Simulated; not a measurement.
**Molecular dynamics, with input and output: SnH₃Cl (part 1 of 3)**

- system: SnH₃Cl
- method: RKS r2SCANh-D4/def2-SVP

It belongs to a series of runs on one base structure; here: dynamics from the highest image of the converged band. Figures and captions count atoms from 1; the log counts them from 0 in places.

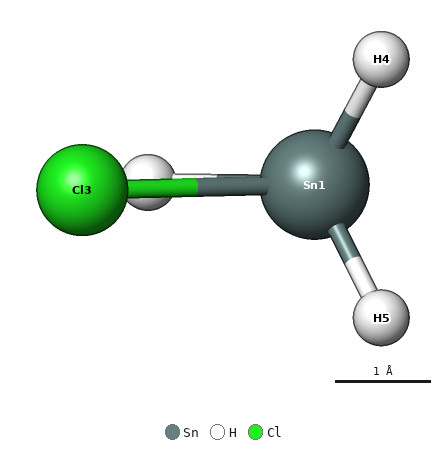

The input geometry (ball-and-stick view, seen on its broad side; atoms are numbered from 1 in the order of the input). Sticks mark near contacts. Bond lengths as drawn: Cl–Sn 2.68 Å and H–Sn 1.73 to 1.81 Å.

### Input
```yaml
crystal:
  periodic: [false, false, false]
  atoms:
    - { symbol: Sn, position_ang: [-0.346303, 0.0, 0.388949] }
    - { symbol: H, position_ang: [0.993007, 0.0, 1.604018] }
    - { symbol: Cl, position_ang: [2.32884, 0.0, 0.56556] }
    - { symbol: H, position_ang: [-0.591522, 1.361749, -0.645064] }
    - { symbol: H, position_ang: [-0.591522, -1.361749, -0.645064] }
basis:
  gaussian: { orbitals: def2-SVP }
hamiltonian:
  xc: r2scanh
  dispersion: d4
md:
  timestep: 0.5
  n_steps: 200
  ensemble: nve
  temperature: 100.0
  initial_velocities: maxwell_boltzmann
  seed: 11683
```

Launch command:
```bash
dft run input.yaml --threads 1 --pin off --max-ram 2048MiB --backend cpu --events-out ev --progress --plain --runs-dir out
```

### Output
```
Engine: dft, aarch64-unknown-linux-gnu
Functional definition: r2SCANh
  parameter a = 0.1
  parameter k0 = 0.174
  parameter k1 = 0.065
  parameter a1 = 4.9479
  exchange = (1 - a)*r2scan_x(k0 = k0, k1 = k1, a1 = a1) + a*exact_x
  correlation = r2scan_c
708 factors; integrals over basis functions are off by at most 2.8e-4 eV
mean field evaluation 1: about -18397.9564 eV, gradient 1.2e1 eV
mean field evaluation 2: about -18396.9563 eV, gradient 2.1e1 eV
mean field evaluation 4: about -18398.4358 eV, gradient 8.7e-1 eV
mean field evaluation 8: about -18398.4349 eV, gradient 8.2e-3 eV
mean field -18398.43487478 eV, -676.1300107412 hartree, gradient 5.9e-5 eV, S^2 0.000000; 0 other end points of the search recorded, 0 dependent functions left out
the calculation of the forces begins
reference -18398.43488322 eV, -676.1300110512 hartree; 21, 21 occupied and 38, 38 virtual orbitals, 708 factors
md step     0: t =     0.00 fs  T =   100.0 K  F+E_penalty+E_count = -18398.45447578 eV  E_kin = 0.038778 eV  conserved = -18398.41569778 eV  (25 SCF iters)
these checks for a lower state are left out or cut short: starts, cluster_reference, orbital_swaps, neighbouring_geometries, increment
708 factors; integrals over basis functions are off by at most 2.8e-4 eV
mean field evaluation 16: about -18398.4343 eV, gradient 4.0e-1 eV
mean field -18398.43465169 eV, -676.1300025426 hartree, gradient 2.3e-5 eV, S^2 0.000000; 0 other end points of the search recorded, 0 dependent functions left out
the calculation of the forces begins
reference -18398.43466013 eV, -676.1300028527 hartree; 21, 21 occupied and 38, 38 virtual orbitals, 708 factors
md step     1: t =     0.50 fs  T =    99.4 K  F+E_penalty+E_count = -18398.45424730 eV  E_kin = 0.038550 eV  conserved = -18398.41569690 eV  (23 SCF iters)
[... from here on the SCF iterations and repeated set-up lines of each step are left out, up to the last step ...]
md step     2: t =     1.00 fs  T =    98.2 K  F+E_penalty+E_count = -18398.45377505 eV  E_kin = 0.038082 eV  conserved = -18398.41569323 eV  (22 SCF iters)
md step     3: t =     1.50 fs  T =    96.5 K  F+E_penalty+E_count = -18398.45312032 eV  E_kin = 0.037433 eV  conserved = -18398.41568690 eV  (22 SCF iters)
md step     4: t =     2.00 fs  T =    94.7 K  F+E_penalty+E_count = -18398.45238437 eV  E_kin = 0.036706 eV  conserved = -18398.41567875 eV  (23 SCF iters)
md step     5: t =     2.50 fs  T =    92.9 K  F+E_penalty+E_count = -18398.45169948 eV  E_kin = 0.036030 eV  conserved = -18398.41566923 eV  (23 SCF iters)
md step     6: t =     3.00 fs  T =    91.7 K  F+E_penalty+E_count = -18398.45121957 eV  E_kin = 0.035560 eV  conserved = -18398.41565910 eV  (22 SCF iters)
md step     7: t =     3.50 fs  T =    91.4 K  F+E_penalty+E_count = -18398.45110854 eV  E_kin = 0.035460 eV  conserved = -18398.41564899 eV  (23 SCF iters)
md step     8: t =     4.00 fs  T =    92.6 K  F+E_penalty+E_count = -18398.45152920 eV  E_kin = 0.035890 eV  conserved = -18398.41563956 eV  (23 SCF iters)
md step     9: t =     4.50 fs  T =    95.4 K  F+E_penalty+E_count = -18398.45263306 eV  E_kin = 0.037002 eV  conserved = -18398.41563131 eV  (22 SCF iters)
md step    10: t =     5.00 fs  T =   100.4 K  F+E_penalty+E_count = -18398.45455263 eV  E_kin = 0.038928 eV  conserved = -18398.41562452 eV  (23 SCF iters)
md step    11: t =     5.50 fs  T =   107.7 K  F+E_penalty+E_count = -18398.45739716 eV  E_kin = 0.041778 eV  conserved = -18398.41561921 eV  (23 SCF iters)
md step    12: t =     6.00 fs  T =   117.7 K  F+E_penalty+E_count = -18398.46125250 eV  E_kin = 0.045637 eV  conserved = -18398.41561513 eV  (23 SCF iters)
md step    13: t =     6.50 fs  T =   130.4 K  F+E_penalty+E_count = -18398.46618538 eV  E_kin = 0.050574 eV  conserved = -18398.41561176 eV  (23 SCF iters)
md step    14: t =     7.00 fs  T =   146.1 K  F+E_penalty+E_count = -18398.47225205 eV  E_kin = 0.056644 eV  conserved = -18398.41560834 eV  (23 SCF iters)
md step    15: t =     7.50 fs  T =   164.8 K  F+E_penalty+E_count = -18398.47951068 eV  E_kin = 0.063907 eV  conserved = -18398.41560397 eV  (23 SCF iters)
md step    16: t =     8.00 fs  T =   186.8 K  F+E_penalty+E_count = -18398.48803623 eV  E_kin = 0.072439 eV  conserved = -18398.41559767 eV  (28 SCF iters)
md step    17: t =     8.50 fs  T =   212.4 K  F+E_penalty+E_count = -18398.49793629 eV  E_kin = 0.082348 eV  conserved = -18398.41558849 eV  (28 SCF iters)
md step    18: t =     9.00 fs  T =   241.9 K  F+E_penalty+E_count = -18398.50936637 eV  E_kin = 0.093791 eV  conserved = -18398.41557579 eV  (28 SCF iters)
md step    19: t =     9.50 fs  T =   275.9 K  F+E_penalty+E_count = -18398.52254191 eV  E_kin = 0.106983 eV  conserved = -18398.41555909 eV  (28 SCF iters)
md step    20: t =    10.00 fs  T =   315.1 K  F+E_penalty+E_count = -18398.53774629 eV  E_kin = 0.122208 eV  conserved = -18398.41553833 eV  (25 SCF iters)
md step    21: t =    10.50 fs  T =   360.6 K  F+E_penalty+E_count = -18398.55533258 eV  E_kin = 0.139819 eV  conserved = -18398.41551387 eV  (28 SCF iters)
md step    22: t =    11.00 fs  T =   413.2 K  F+E_penalty+E_count = -18398.57571880 eV  E_kin = 0.160232 eV  conserved = -18398.41548652 eV  (28 SCF iters)
md step    23: t =    11.50 fs  T =   474.3 K  F+E_penalty+E_count = -18398.59937629 eV  E_kin = 0.183919 eV  conserved = -18398.41545747 eV  (27 SCF iters)
md step    24: t =    12.00 fs  T =   545.1 K  F+E_penalty+E_count = -18398.62681186 eV  E_kin = 0.211384 eV  conserved = -18398.41542829 eV  (27 SCF iters)
md step    25: t =    12.50 fs  T =   627.0 K  F+E_penalty+E_count = -18398.65854415 eV  E_kin = 0.243143 eV  conserved = -18398.41540104 eV  (27 SCF iters)
md step    26: t =    13.00 fs  T =   721.3 K  F+E_penalty+E_count = -18398.69507322 eV  E_kin = 0.279695 eV  conserved = -18398.41537810 eV  (27 SCF iters)
md step    27: t =    13.50 fs  T =   829.0 K  F+E_penalty+E_count = -18398.73684638 eV  E_kin = 0.321485 eV  conserved = -18398.41536182 eV  (27 SCF iters)
md step    28: t =    14.00 fs  T =   951.2 K  F+E_penalty+E_count = -18398.78422252 eV  E_kin = 0.368867 eV  conserved = -18398.41535510 eV  (27 SCF iters)
md step    29: t =    14.50 fs  T =  1088.4 K  F+E_penalty+E_count = -18398.83743158 eV  E_kin = 0.422071 eV  conserved = -18398.41536094 eV  (27 SCF iters)
md step    30: t =    15.00 fs  T =  1240.8 K  F+E_penalty+E_count = -18398.89653250 eV  E_kin = 0.481151 eV  conserved = -18398.41538160 eV  (28 SCF iters)
md step    31: t =    15.50 fs  T =  1407.9 K  F+E_penalty+E_count = -18398.96138018 eV  E_kin = 0.545962 eV  conserved = -18398.41541831 eV  (27 SCF iters, 3 dispersion substeps)
md step    32: t =    16.00 fs  T =  1588.9 K  F+E_penalty+E_count = -18399.03160558 eV  E_kin = 0.616134 eV  conserved = -18398.41547114 eV  (27 SCF iters, 3 dispersion substeps)
md step    33: t =    16.50 fs  T =  1782.1 K  F+E_penalty+E_count = -18399.10661286 eV  E_kin = 0.691074 eV  conserved = -18398.41553876 eV  (27 SCF iters, 3 dispersion substeps)
md step    34: t =    17.00 fs  T =  1985.6 K  F+E_penalty+E_count = -18399.18558745 eV  E_kin = 0.769965 eV  conserved = -18398.41562214 eV  (26 SCF iters, 3 dispersion substeps)
md step    35: t =    17.50 fs  T =  2196.5 K  F+E_penalty+E_count = -18399.26749257 eV  E_kin = 0.851772 eV  conserved = -18398.41572012 eV  (26 SCF iters, 3 dispersion substeps)
md step    36: t =    18.00 fs  T =  2411.8 K  F+E_penalty+E_count = -18399.35108471 eV  E_kin = 0.935255 eV  conserved = -18398.41582984 eV  (26 SCF iters, 3 dispersion substeps)
md step    37: t =    18.50 fs  T =  2627.8 K  F+E_penalty+E_count = -18399.43495248 eV  E_kin = 1.019004 eV  conserved = -18398.41594828 eV  (26 SCF iters, 3 dispersion substeps)
md step    38: t =    19.00 fs  T =  2840.5 K  F+E_penalty+E_count = -18399.51755578 eV  E_kin = 1.101480 eV  conserved = -18398.41607543 eV  (25 SCF iters, 3 dispersion substeps)
md step    39: t =    19.50 fs  T =  3045.7 K  F+E_penalty+E_count = -18399.59724988 eV  E_kin = 1.181043 eV  conserved = -18398.41620681 eV  (23 SCF iters, 3 dispersion substeps)
md step    40: t =    20.00 fs  T =  3239.0 K  F+E_penalty+E_count = -18399.67235123 eV  E_kin = 1.256016 eV  conserved = -18398.41633501 eV  (25 SCF iters, 3 dispersion substeps)
md step    41: t =    20.50 fs  T =  3416.3 K  F+E_penalty+E_count = -18399.74123311 eV  E_kin = 1.324777 eV  conserved = -18398.41645613 eV  (25 SCF iters, 3 dispersion substeps)
md step    42: t =    21.00 fs  T =  3573.8 K  F+E_penalty+E_count = -18399.80240289 eV  E_kin = 1.385840 eV  conserved = -18398.41656254 eV  (25 SCF iters, 3 dispersion substeps)
md step    43: t =    21.50 fs  T =  3708.1 K  F+E_penalty+E_count = -18399.85459368 eV  E_kin = 1.437943 eV  conserved = -18398.41665095 eV  (25 SCF iters, 3 dispersion substeps)
md step    44: t =    22.00 fs  T =  3816.9 K  F+E_penalty+E_count = -18399.89682774 eV  E_kin = 1.480113 eV  conserved = -18398.41671502 eV  (25 SCF iters, 3 dispersion substeps)
md step    45: t =    22.50 fs  T =  3898.4 K  F+E_penalty+E_count = -18399.92848566 eV  E_kin = 1.511734 eV  conserved = -18398.41675194 eV  (26 SCF iters, 3 dispersion substeps)
md step    46: t =    23.00 fs  T =  3952.2 K  F+E_penalty+E_count = -18399.94934446 eV  E_kin = 1.532584 eV  conserved = -18398.41676034 eV  (26 SCF iters, 3 dispersion substeps)
md step    47: t =    23.50 fs  T =  3978.6 K  F+E_penalty+E_count = -18399.95958238 eV  E_kin = 1.542840 eV  conserved = -18398.41674262 eV  (26 SCF iters, 3 dispersion substeps)
md step    48: t =    24.00 fs  T =  3979.2 K  F+E_penalty+E_count = -18399.95973915 eV  E_kin = 1.543036 eV  conserved = -18398.41670345 eV  (26 SCF iters, 3 dispersion substeps)
md step    49: t =    24.50 fs  T =  3955.9 K  F+E_penalty+E_count = -18399.95064751 eV  E_kin = 1.534002 eV  conserved = -18398.41664579 eV  (27 SCF iters, 3 dispersion substeps)
md step    50: t =    25.00 fs  T =  3911.5 K  F+E_penalty+E_count = -18399.93337295 eV  E_kin = 1.516797 eV  conserved = -18398.41657582 eV  (27 SCF iters, 3 dispersion substeps)
md step    51: t =    25.50 fs  T =  3849.2 K  F+E_penalty+E_count = -18399.90913097 eV  E_kin = 1.492632 eV  conserved = -18398.41649885 eV  (27 SCF iters, 3 dispersion substeps)
md step    52: t =    26.00 fs  T =  3772.2 K  F+E_penalty+E_count = -18399.87920846 eV  E_kin = 1.462789 eV  conserved = -18398.41641936 eV  (27 SCF iters, 3 dispersion substeps)
md step    53: t =    26.50 fs  T =  3683.9 K  F+E_penalty+E_count = -18399.84489713 eV  E_kin = 1.428556 eV  conserved = -18398.41634103 eV  (27 SCF iters, 3 dispersion substeps)
md step    54: t =    27.00 fs  T =  3587.5 K  F+E_penalty+E_count = -18399.80744328 eV  E_kin = 1.391178 eV  conserved = -18398.41626575 eV  (27 SCF iters, 3 dispersion substeps)
md step    55: t =    27.50 fs  T =  3486.0 K  F+E_penalty+E_count = -18399.76801519 eV  E_kin = 1.351818 eV  conserved = -18398.41619673 eV  (27 SCF iters, 3 dispersion substeps)
md step    56: t =    28.00 fs  T =  3382.2 K  F+E_penalty+E_count = -18399.72766675 eV  E_kin = 1.311532 eV  conserved = -18398.41613497 eV  (27 SCF iters, 3 dispersion substeps)
md step    57: t =    28.50 fs  T =  3278.3 K  F+E_penalty+E_count = -18399.68732145 eV  E_kin = 1.271241 eV  conserved = -18398.41608045 eV  (23 SCF iters, 3 dispersion substeps)
md step    58: t =    29.00 fs  T =  3176.4 K  F+E_penalty+E_count = -18399.64776930 eV  E_kin = 1.231735 eV  conserved = -18398.41603439 eV  (28 SCF iters, 3 dispersion substeps)
md step    59: t =    29.50 fs  T =  3078.2 K  F+E_penalty+E_count = -18399.60965875 eV  E_kin = 1.193662 eV  conserved = -18398.41599631 eV  (27 SCF iters, 3 dispersion substeps)
md step    60: t =    30.00 fs  T =  2985.0 K  F+E_penalty+E_count = -18399.57350013 eV  E_kin = 1.157534 eV  conserved = -18398.41596631 eV  (28 SCF iters, 3 dispersion substeps)
md step    61: t =    30.50 fs  T =  2897.8 K  F+E_penalty+E_count = -18399.53966760 eV  E_kin = 1.123723 eV  conserved = -18398.41594450 eV  (27 SCF iters, 3 dispersion substeps)
md step    62: t =    31.00 fs  T =  2817.2 K  F+E_penalty+E_count = -18399.50840052 eV  E_kin = 1.092470 eV  conserved = -18398.41593035 eV  (28 SCF iters, 3 dispersion substeps)
md step    63: t =    31.50 fs  T =  2743.5 K  F+E_penalty+E_count = -18399.47981156 eV  E_kin = 1.063888 eV  conserved = -18398.41592333 eV  (27 SCF iters, 3 dispersion substeps)
md step    64: t =    32.00 fs  T =  2676.7 K  F+E_penalty+E_count = -18399.45389399 eV  E_kin = 1.037970 eV  conserved = -18398.41592349 eV  (27 SCF iters, 3 dispersion substeps)
md step    65: t =    32.50 fs  T =  2616.4 K  F+E_penalty+E_count = -18399.43052647 eV  E_kin = 1.014597 eV  conserved = -18398.41592967 eV  (27 SCF iters, 3 dispersion substeps)
md step    66: t =    33.00 fs  T =  2562.1 K  F+E_penalty+E_count = -18399.40948867 eV  E_kin = 0.993548 eV  conserved = -18398.41594100 eV  (27 SCF iters, 3 dispersion substeps)
md step    67: t =    33.50 fs  T =  2513.1 K  F+E_penalty+E_count = -18399.39047891 eV  E_kin = 0.974523 eV  conserved = -18398.41595620 eV  (27 SCF iters, 3 dispersion substeps)
md step    68: t =    34.00 fs  T =  2468.3 K  F+E_penalty+E_count = -18399.37313657 eV  E_kin = 0.957163 eV  conserved = -18398.41597357 eV  (27 SCF iters, 3 dispersion substeps)
md step    69: t =    34.50 fs  T =  2426.8 K  F+E_penalty+E_count = -18399.35707122 eV  E_kin = 0.941080 eV  conserved = -18398.41599102 eV  (27 SCF iters, 3 dispersion substeps)
md step    70: t =    35.00 fs  T =  2387.7 K  F+E_penalty+E_count = -18399.34190030 eV  E_kin = 0.925894 eV  conserved = -18398.41600595 eV  (26 SCF iters, 3 dispersion substeps)
md step    71: t =    35.50 fs  T =  2350.0 K  F+E_penalty+E_count = -18399.32729725 eV  E_kin = 0.911283 eV  conserved = -18398.41601436 eV  (27 SCF iters, 3 dispersion substeps)
md step    72: t =    36.00 fs  T =  2313.3 K  F+E_penalty+E_count = -18399.31305318 eV  E_kin = 0.897041 eV  conserved = -18398.41601230 eV  (27 SCF iters, 3 dispersion substeps)
md step    73: t =    36.50 fs  T =  2277.4 K  F+E_penalty+E_count = -18399.29914398 eV  E_kin = 0.883148 eV  conserved = -18398.41599609 eV  (27 SCF iters, 3 dispersion substeps)
md step    74: t =    37.00 fs  T =  2243.1 K  F+E_penalty+E_count = -18399.28579217 eV  E_kin = 0.869829 eV  conserved = -18398.41596286 eV  (24 SCF iters, 3 dispersion substeps)
md step    75: t =    37.50 fs  T =  2211.6 K  F+E_penalty+E_count = -18399.27351050 eV  E_kin = 0.857599 eV  conserved = -18398.41591186 eV  (27 SCF iters, 3 dispersion substeps)
md step    76: t =    38.00 fs  T =  2184.9 K  F+E_penalty+E_count = -18399.26311188 eV  E_kin = 0.847266 eV  conserved = -18398.41584542 eV  (27 SCF iters, 3 dispersion substeps)
md step    77: t =    38.50 fs  T =  2165.9 K  F+E_penalty+E_count = -18399.25566785 eV  E_kin = 0.839898 eV  conserved = -18398.41577011 eV  (27 SCF iters, 3 dispersion substeps)
md step    78: t =    39.00 fs  T =  2157.7 K  F+E_penalty+E_count = -18399.25239883 eV  E_kin = 0.836701 eV  conserved = -18398.41569754 eV  (27 SCF iters, 3 dispersion substeps)
md step    79: t =    39.50 fs  T =  2163.2 K  F+E_penalty+E_count = -18399.25449298 eV  E_kin = 0.838851 eV  conserved = -18398.41564197 eV  (27 SCF iters, 3 dispersion substeps)
md step    80: t =    40.00 fs  T =  2184.9 K  F+E_penalty+E_count = -18399.26287657 eV  E_kin = 0.847258 eV  conserved = -18398.41561839 eV  (27 SCF iters, 3 dispersion substeps)
md step    81: t =    40.50 fs  T =  2223.8 K  F+E_penalty+E_count = -18399.27797496 eV  E_kin = 0.862336 eV  conserved = -18398.41563901 eV  (26 SCF iters, 3 dispersion substeps)
md step    82: t =    41.00 fs  T =  2279.2 K  F+E_penalty+E_count = -18399.29952172 eV  E_kin = 0.883813 eV  conserved = -18398.41570899 eV  (27 SCF iters, 3 dispersion substeps)
md step    83: t =    41.50 fs  T =  2348.4 K  F+E_penalty+E_count = -18399.32647448 eV  E_kin = 0.910650 eV  conserved = -18398.41582449 eV  (27 SCF iters, 3 dispersion substeps)
md step    84: t =    42.00 fs  T =  2426.9 K  F+E_penalty+E_count = -18399.35707066 eV  E_kin = 0.941098 eV  conserved = -18398.41597307 eV  (27 SCF iters, 3 dispersion substeps)
md step    85: t =    42.50 fs  T =  2508.9 K  F+E_penalty+E_count = -18399.38901880 eV  E_kin = 0.972883 eV  conserved = -18398.41613602 eV  (27 SCF iters, 3 dispersion substeps)
md step    86: t =    43.00 fs  T =  2587.8 K  F+E_penalty+E_count = -18399.41978393 eV  E_kin = 1.003491 eV  conserved = -18398.41629317 eV  (27 SCF iters, 3 dispersion substeps)
md step    87: t =    43.50 fs  T =  2657.4 K  F+E_penalty+E_count = -18399.44690046 eV  E_kin = 1.030473 eV  conserved = -18398.41642718 eV  (27 SCF iters, 3 dispersion substeps)
md step    88: t =    44.00 fs  T =  2712.2 K  F+E_penalty+E_count = -18399.46824816 eV  E_kin = 1.051722 eV  conserved = -18398.41652600 eV  (27 SCF iters, 3 dispersion substeps)
md step    89: t =    44.50 fs  T =  2748.1 K  F+E_penalty+E_count = -18399.48224761 eV  E_kin = 1.065664 eV  conserved = -18398.41658379 eV  (27 SCF iters, 3 dispersion substeps)
md step    90: t =    45.00 fs  T =  2762.8 K  F+E_penalty+E_count = -18399.48795682 eV  E_kin = 1.071356 eV  conserved = -18398.41660098 eV  (27 SCF iters, 3 dispersion substeps)
md step    91: t =    45.50 fs  T =  2755.4 K  F+E_penalty+E_count = -18399.48507358 eV  E_kin = 1.068491 eV  conserved = -18398.41658225 eV  (27 SCF iters, 3 dispersion substeps)
md step    92: t =    46.00 fs  T =  2726.6 K  F+E_penalty+E_count = -18399.47386700 eV  E_kin = 1.057332 eV  conserved = -18398.41653519 eV  (23 SCF iters, 3 dispersion substeps)
md step    93: t =    46.50 fs  T =  2678.3 K  F+E_penalty+E_count = -18399.45506470 eV  E_kin = 1.038597 eV  conserved = -18398.41646795 eV  (27 SCF iters, 3 dispersion substeps)
md step    94: t =    47.00 fs  T =  2613.2 K  F+E_penalty+E_count = -18399.42972619 eV  E_kin = 1.013338 eV  conserved = -18398.41638804 eV  (27 SCF iters, 3 dispersion substeps)
md step    95: t =    47.50 fs  T =  2534.5 K  F+E_penalty+E_count = -18399.39912390 eV  E_kin = 0.982822 eV  conserved = -18398.41630171 eV  (27 SCF iters, 3 dispersion substeps)
md step    96: t =    48.00 fs  T =  2445.8 K  F+E_penalty+E_count = -18399.36464223 eV  E_kin = 0.948428 eV  conserved = -18398.41621395 eV  (27 SCF iters, 3 dispersion substeps)
md step    97: t =    48.50 fs  T =  2350.7 K  F+E_penalty+E_count = -18399.32769788 eV  E_kin = 0.911570 eV  conserved = -18398.41612780 eV  (27 SCF iters, 3 dispersion substeps)
md step    98: t =    49.00 fs  T =  2252.9 K  F+E_penalty+E_count = -18399.28968316 eV  E_kin = 0.873637 eV  conserved = -18398.41604580 eV  (27 SCF iters, 3 dispersion substeps)
md step    99: t =    49.50 fs  T =  2155.7 K  F+E_penalty+E_count = -18399.25192517 eV  E_kin = 0.835955 eV  conserved = -18398.41596971 eV  (27 SCF iters, 3 dispersion substeps)
md step   100: t =    50.00 fs  T =  2062.4 K  F+E_penalty+E_count = -18399.21565791 eV  E_kin = 0.799758 eV  conserved = -18398.41590012 eV  (27 SCF iters, 3 dispersion substeps)
md step   101: t =    50.50 fs  T =  1975.8 K  F+E_penalty+E_count = -18399.18200519 eV  E_kin = 0.766167 eV  conserved = -18398.41583775 eV  (27 SCF iters, 3 dispersion substeps)
md step   102: t =    51.00 fs  T =  1898.5 K  F+E_penalty+E_count = -18399.15196706 eV  E_kin = 0.736183 eV  conserved = -18398.41578358 eV  (27 SCF iters, 3 dispersion substeps)
md step   103: t =    51.50 fs  T =  1832.7 K  F+E_penalty+E_count = -18399.12640722 eV  E_kin = 0.710669 eV  conserved = -18398.41573824 eV  (27 SCF iters, 3 dispersion substeps)
md step   104: t =    52.00 fs  T =  1780.2 K  F+E_penalty+E_count = -18399.10604207 eV  E_kin = 0.690340 eV  conserved = -18398.41570184 eV  (27 SCF iters, 3 dispersion substeps)
md step   105: t =    52.50 fs  T =  1742.6 K  F+E_penalty+E_count = -18399.09143250 eV  E_kin = 0.675757 eV  conserved = -18398.41567533 eV  (27 SCF iters, 3 dispersion substeps)
```

The r2SCANh-D4/def2-SVP dynamics run behind this (5 atoms in its input) needed 11 min on one thread of Arm Neoverse V2, with a peak memory of 0.13 GiB. The host was shared, so the time is rough. The program was a development build.
